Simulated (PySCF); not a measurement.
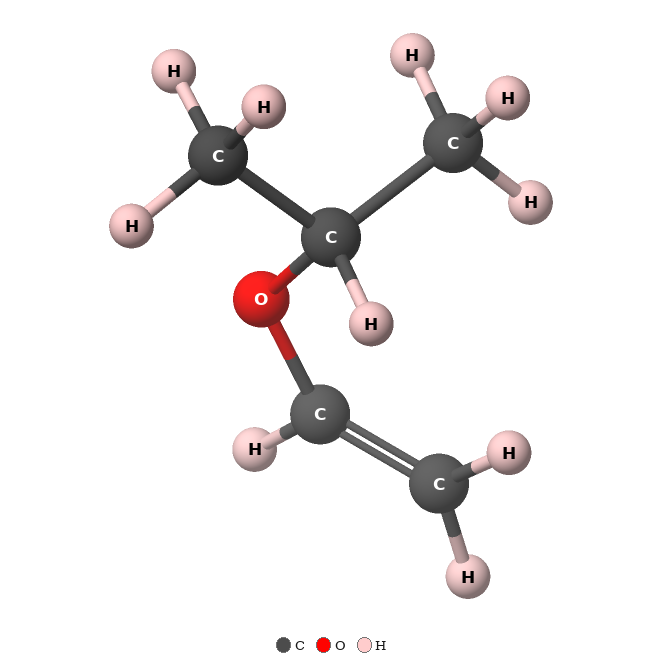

A ball-and-stick model of a molecule.

Computed geometry: PBE0-D3(BJ)/def2-TZVP optimisation. No frequency run is at hand to confirm it as a minimum.

**Which formula does it have?**

C5H10O, 16 atoms: 5 carbon, 10 hydrogen and 1 oxygen.

**Which point group does it belong to?**

C1.

**Describe its rings.**

It has no ring.

**Name some functional groups or characteristic bonds that it holds.**

Among them: ether, alkene.

**How many bonds of each kind are drawn?**

10 C–H, 3 C–C, 2 C–O.

The parts below concern this one geometry. Atoms keep their numbers from picture to picture.

**Geometry**

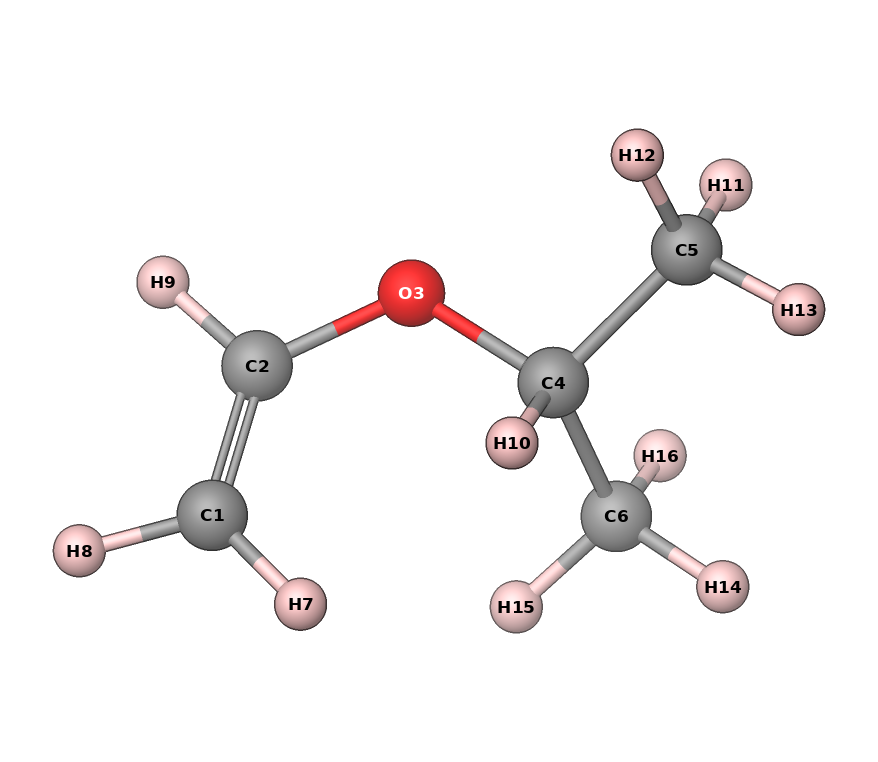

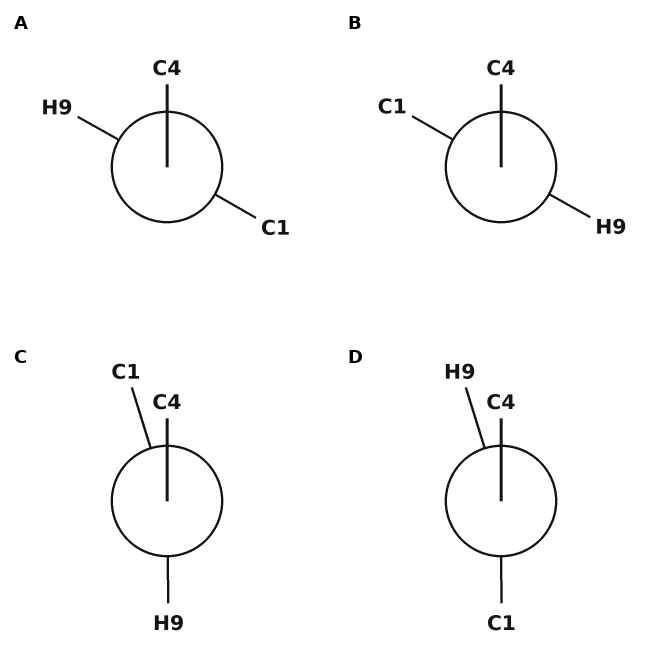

Depth is shown by fading: the farther an atom, the more it takes the colour of the background. Bonds that would overlap in a projection are set slightly apart. No frequency run is at hand to confirm it as a minimum.

**Which Newman projection shows the view along O3–C2, with O3 in front?**

C. The torsion angle C4–O3–C2–C1 is 0°, synperiplanar (eclipsed).

**Levels of theory compared**

No frequency run is at hand to confirm it as a minimum. Program: PySCF 2.14.0.

Compare HOMO–LUMO gap (eV), dipole (D), HOMO energy (eV) at these levels: B97-2/pcSseg-2; KT3/pcSseg-2; PBE0/pcSseg-2; WP04/pcSseg-2 in chloroform (IEF-PCM); ωB97X-D/pcSseg-2; ωB97X-D/pcSseg-2 in chloroform (IEF-PCM).

| level | HOMO–LUMO gap (eV) | dipole (D) | HOMO energy (eV) |
| --- | --- | --- | --- |
| B97-2/pcSseg-2 | 7.00 | 1.08 | −6.34 |
| KT3/pcSseg-2 | 5.19 | 1.06 | −5.44 |
| PBE0/pcSseg-2 | 7.25 | 1.08 | −6.61 |
| WP04/pcSseg-2 in chloroform (IEF-PCM) | 6.44 | 1.40 | −7.70 |
| ωB97X-D/pcSseg-2 | 10.79 | 1.09 | −8.46 |
| ωB97X-D/pcSseg-2 in chloroform (IEF-PCM) | 10.95 | 1.36 | −8.50 |

**Bond orders**

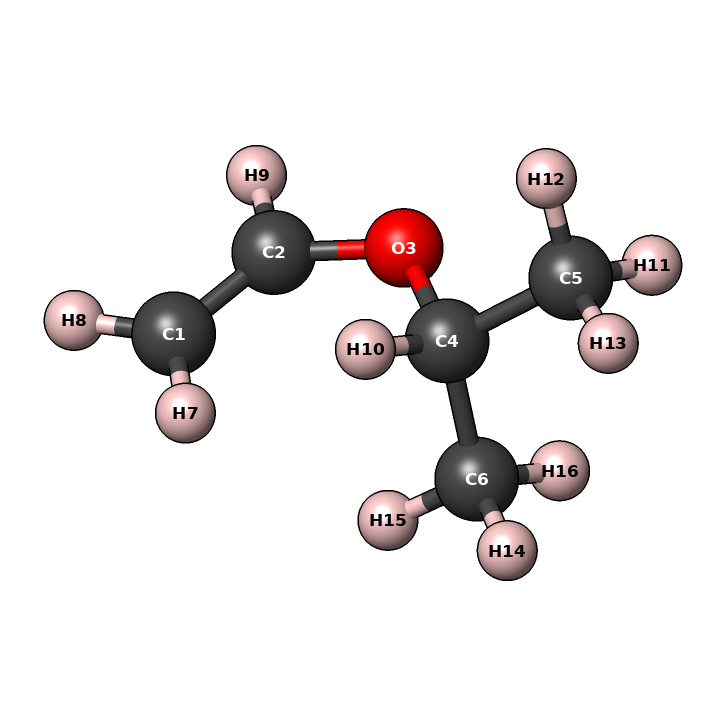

Every bond is drawn as one stick. No frequency run is at hand to confirm it as a minimum. Method: PBE0/pcSseg-2 (PySCF 2.14.0).

**Which bond between heavy atoms has the highest Mayer bond order?**

C1–C2, 1.83, at a length of 1.331 Å.

**Which bond between heavy atoms has the lowest Mayer bond order?**

O3–C4, 0.83, at 1.428 Å.

List the Mayer bond orders of C1–C2, C2–O3, O3–C4, C4–C5, C4–C6 (bonds between heavy atoms, one of each equivalent set).

```csv
bond,Mayer order,length (Å)
C1–C2,1.83,1.331
C2–O3,1.12,1.343
O3–C4,0.83,1.428
C4–C5,0.96,1.511
C4–C6,1.00,1.516
```

**NMR shielding**

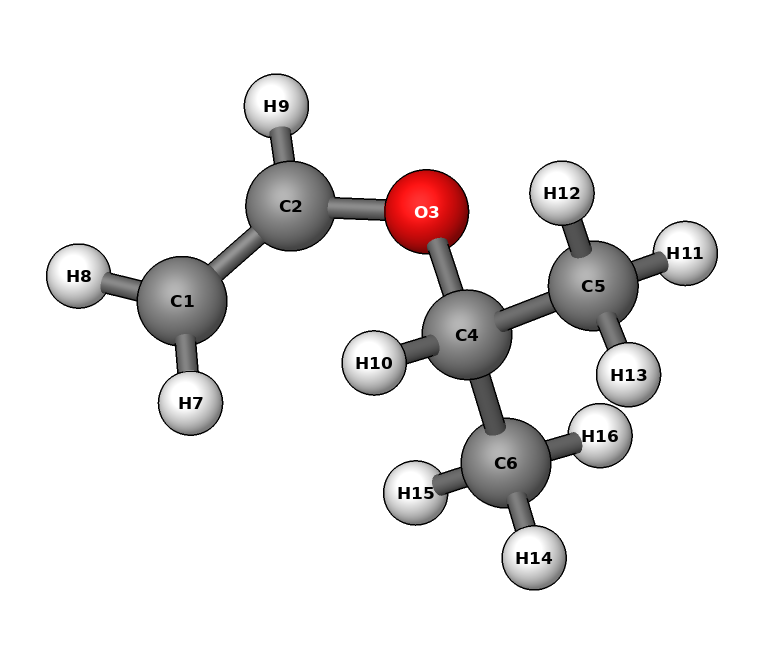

No frequency run is at hand to confirm it as a minimum. Level of theory: GIAO ωB97X-D/pcSseg-2 NMR shielding, non-relativistic, gas phase (PySCF 2.14.0). Principal shieldings σ11 ≤ σ22 ≤ σ33, span Ω = σ33 − σ11, skew κ = 3(σiso − σ22)/Ω.

Give the shielding tensors of the O atoms.

```tsv
atom	σ11	σ22	σ33	σiso	Ω	κ
O3	87.5	162.8	262.4	170.9	175.0	0.14
```

Shieldings and span in ppm.

Wall time of the runs with 16 atoms in the input: B97-2/pcSseg-2 NMR shielding, 56 s; PBE0/pcSseg-2 NMR shielding, 61 s; WP04/pcSseg-2 NMR shielding, 61 s; wB97X-D/pcSseg-2 NMR shielding (2 runs), 75 to 76 s each; KT3/pcSseg-2 NMR shielding, 86 s; PBE0-D3(BJ)/def2-TZVP geometry optimisation, 3.2 min. They ran on one thread of Arm Neoverse V1. This isn't a like-for-like benchmark. The hosts were shared with other jobs.
